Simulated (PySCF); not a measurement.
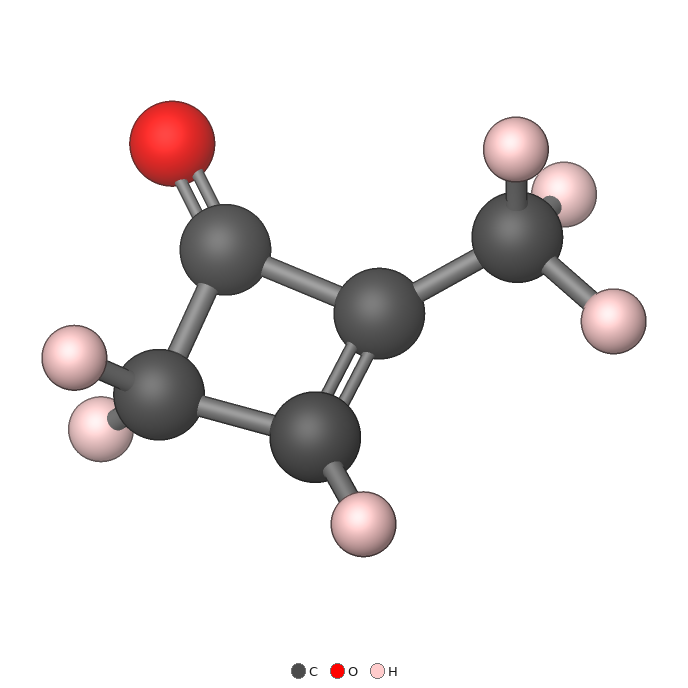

A ball-and-stick model of a molecule. Double and triple bonds are drawn as two and three sticks.

Geometry: a frame of a GFN2-xTB molecular-dynamics simulation, not a minimum.

What is the molecular formula?

C5H6O, 12 atoms: 5 carbon, 6 hydrogen and 1 oxygen.

Name functional groups in it.

Among them: ketone, alkene.

Count the bonded pairs by element.

6 C–H, 5 C–C, 1 C–O.

Does it have rings?

Independent rings (smallest set): 1 of 4 members.

The PBE0/pcSseg-1 NMR shielding run behind this (12 atoms in its input) took 25 s of wall time on one thread (processor not recorded).
